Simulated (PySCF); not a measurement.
## Run report: C7H10O, NMR shielding calculation

C7H10O, computed with GIAO PBE0/def2-SVPD NMR shielding, non-relativistic, gas phase (PySCF 2.14.0).

The geometry comes from this level: GFN2-xTB. Figures and captions count atoms from 1; the log counts them from 0 in places.

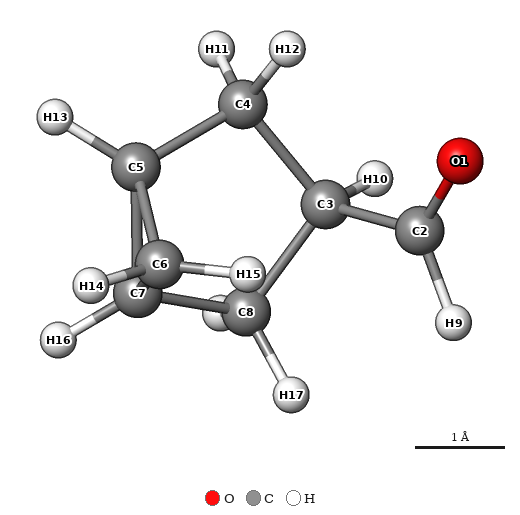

Figure 1. The structure (ball-and-stick view, seen at a tilt; atoms are numbered from 1 in the order of the input).

Input:
```
{"job": {"kind": "nmr", "xc": "PBE0", "basis": "def2-SVPD", "pop": false}, "charge": 0, "multiplicity": 1}
O      1.801305     1.403371     1.554640
C      1.692598     0.348724     0.995008
C      1.097283     0.136935    -0.373204
C      0.037611     1.201145    -0.704935
C     -1.284526     0.536499    -0.389914
C     -1.396339    -0.138229     0.944328
C     -1.063064    -0.942135    -0.276493
C      0.403617    -1.228124    -0.515070
H      2.081768    -0.582074     1.458739
H      1.951436     0.207217    -1.056063
H      0.074884     1.472621    -1.760976
H      0.206182     2.099692    -0.109483
H     -2.170559     0.951648    -0.846946
H     -2.382010    -0.251785     1.369664
H     -0.626492     0.034609     1.681116
H     -1.776942    -1.661932    -0.649332
H      0.804664    -1.958457     0.190663
H      0.539825    -1.623407    -1.523398
```

The first line tells a small driver script what to run in PySCF; the rest is the geometry in Å.

Run on 1 CPU thread, shared host.

Run as:
```bash
OMP_NUM_THREADS=1 python <driver script> task.json out
```

What the program printed:
```
coarse grid: 14888 points
cycle   1  E = -347.1332162801  dE =  1.311e+00  |g| = 7.501e-01  |ddm| = 8.578e+00
cycle   2  E = -346.7698274925  dE =  3.634e-01  |g| = 1.549e+00  |ddm| = 3.343e+00
cycle   3  E = -347.2522271482  dE = -4.824e-01  |g| = 1.508e-01  |ddm| = 2.456e+00
cycle   4  E = -347.2568346582  dE = -4.608e-03  |g| = 7.160e-02  |ddm| = 4.641e-01
cycle   5  E = -347.2580162941  dE = -1.182e-03  |g| = 1.041e-02  |ddm| = 2.481e-01
cycle   6  E = -347.2580382927  dE = -2.200e-05  |g| = 3.467e-03  |ddm| = 4.430e-02
cycle   7  E = -347.2580408287  dE = -2.536e-06  |g| = 1.012e-03  |ddm| = 8.234e-03
final grid: 143384 points
cycle   8  E = -347.3160596622  dE = -4.888e-05  |g| = 1.205e-02  |ddm| = 2.806e-01
cycle   9  E = -347.3159866561  dE =  7.301e-05  |g| = 2.254e-02  |ddm| = 5.965e-02
cycle  10  E = -347.3160903944  dE = -1.037e-04  |g| = 2.436e-03  |ddm| = 3.806e-02
cycle  11  E = -347.3160916942  dE = -1.300e-06  |g| = 2.730e-04  |ddm| = 4.553e-03
cycle  12  E = -347.3160917102  dE = -1.596e-08  |g| = 9.718e-05  |ddm| = 1.674e-03
cycle  13  E = -347.3160917122  dE = -1.989e-09  |g| = 2.966e-05  |ddm| = 3.379e-04
cycle  14  E = -347.3160917124  dE = -2.035e-10  |g| = 6.711e-06  |ddm| = 1.002e-04
```

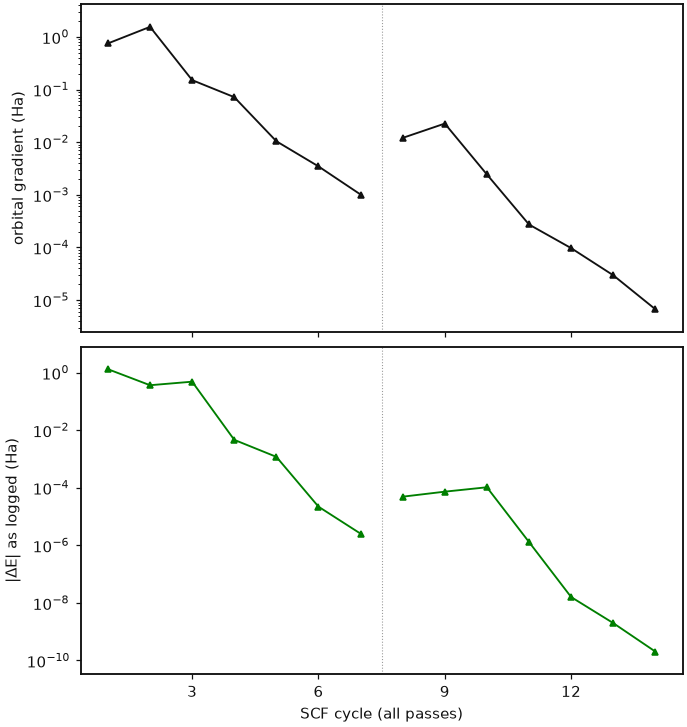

Figure 2. Convergence of the self-consistent field: orbital gradient and size of the energy change against the SCF cycle. The dotted line marks the change from a coarse to the final integration grid. The first 7 cycles use a coarse grid, the final grid takes over at cycle 8, and the field converges after 14 cycles in all.

```
converged SCF energy = -347.3160917124

GIAO shielding tensors (ppm)
atom      isotropic    diamagn.    paramagn.     s11        s22        s33       span
  0 O     -281.717     380.479    -662.196   -859.661   -362.036    376.546   1236.207
  1 C       -8.509     249.068    -257.577    -96.925    -22.330     93.728    190.653
  2 C      144.067     263.671    -119.604    122.240    139.797    170.164     47.924
  3 C      165.687     259.223     -93.536    137.419    171.629    188.014     50.595
  4 C      177.431     208.577     -31.146    138.890    173.411    219.993     81.103
  5 C      187.733     210.431     -22.698    167.394    183.204    212.600     45.206
  6 C      176.392     210.887     -34.495    140.585    167.972    220.619     80.034
  7 C      164.172     255.917     -91.745    140.632    172.411    179.474     38.842
  8 H       21.802      29.180      -7.378     18.217     20.469     26.719      8.502
  9 H       29.383      36.333      -6.950     24.859     27.251     36.040     11.181
 10 H       29.954      23.224       6.730     24.818     27.173     37.871     13.053
 11 H       28.869      26.807       2.062     24.921     25.814     35.871     10.951
 12 H       30.654      39.294      -8.640     23.845     27.015     41.102     17.257
 13 H       31.541      33.150      -1.609     25.651     26.561     42.411     16.760
 14 H       32.372      28.405       3.966     25.195     32.763     39.157     13.962
 15 H       30.664      39.011      -8.347     23.797     27.134     41.060     17.262
 16 H       29.557      27.567       1.990     24.789     27.212     36.670     11.881
 17 H       29.585      23.700       5.885     24.659     26.807     37.291     12.632
```

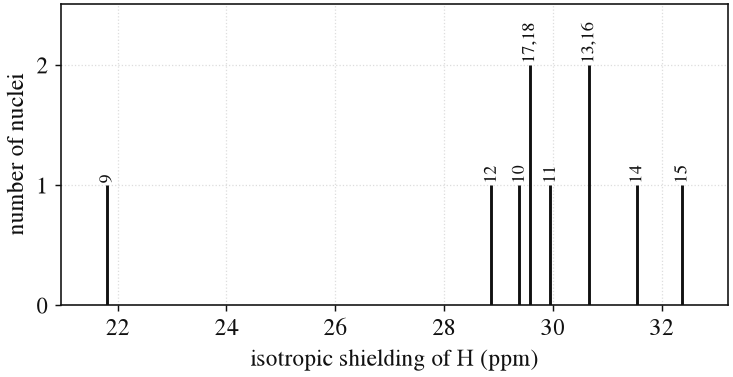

Figure 3. Isotropic shieldings of the hydrogen nuclei in this fixed geometry, labelled by atom number; shielding grows to the right, so chemical shift grows to the left. The least shielded is H9 (21.8 ppm), the most shielded H15 (32.4 ppm).

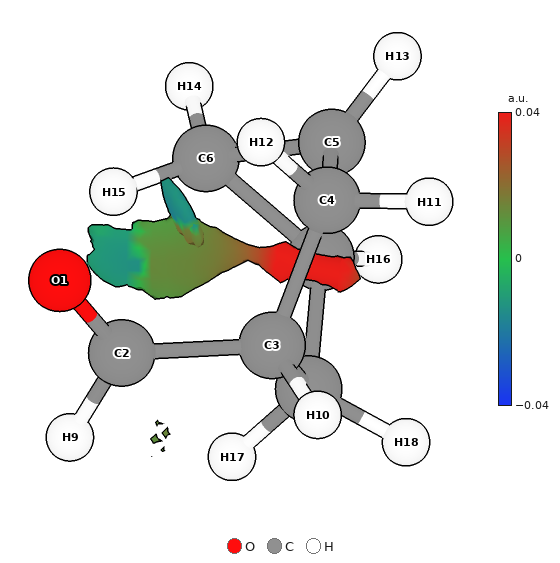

Figure 4. Non-covalent interaction (NCI) plot: the surface where the reduced density gradient is 0.5, for densities under 0.05 a.u., coloured by sign(λ₂)ρ; seen at an oblique angle.

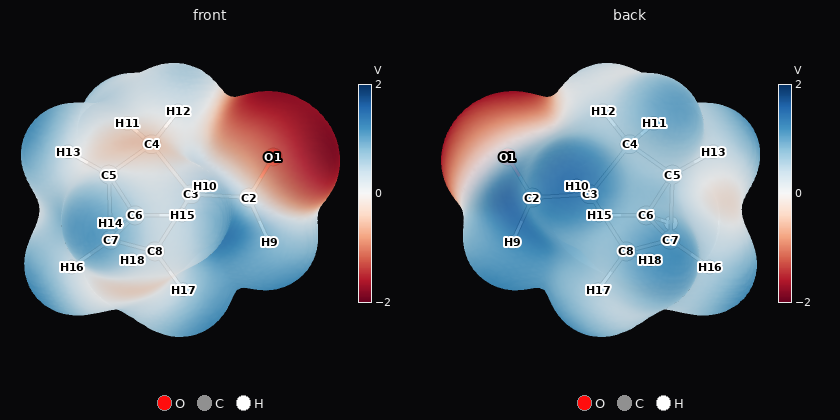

Figure 5. The molecular electrostatic potential painted on the density surface at 0.004 e/bohr³, seen at a tilt and from behind; the colour scale runs from red (negative) to blue (positive). A positive charge is drawn to the negative regions and a negative charge to the positive ones. Its dipole moment is 2.90 D.

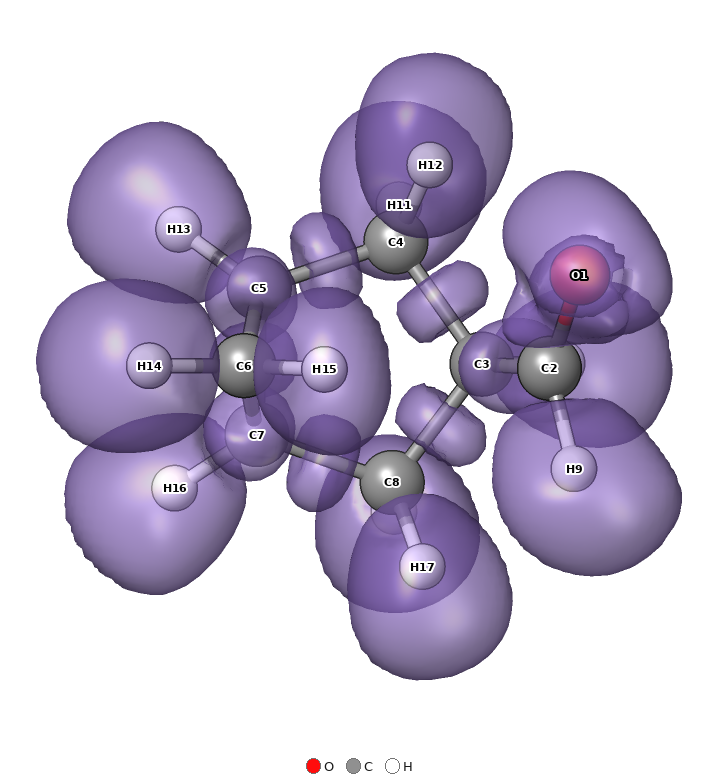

Figure 6. Isosurface of the ELF at 0.75 (purple), seen face on. Core shells and regions of very low density are left out. Profiles from the grid: C–O (1.20 Å): the ELF peaks at about 0.90 between the atoms (a multiple bond by its length, whose ELF region spreads away from the axis). C–C (1.50 Å): the ELF peaks at about 0.90 between the atoms, as expected for localised, shared-pair bonding.

Summary:

```json
{"quantity": "outcome", "value": "converged"}
{"quantity": "total energy", "value": "−347.316092 hartree"}
{"quantity": "HOMO", "value": "−7.45 eV"}
{"quantity": "LUMO", "value": "−0.83 eV"}
{"quantity": "dipole moment", "value": "2.90 D"}
{"quantity": "isotropic shielding, O", "value": "−281.7 ppm"}
{"quantity": "isotropic shielding, C", "value": "−8.5 to 187.7 ppm"}
{"quantity": "isotropic shielding, H", "value": "21.8 to 32.4 ppm"}
{"quantity": "wall time", "value": "73 s"}
{"quantity": "peak memory", "value": "0.84 GiB"}
```

Settings chosen away from the usual ones: PBE0/def2-SVPD.

Hardware used: one thread of Arm Neoverse N1. The machine was shared with other jobs.
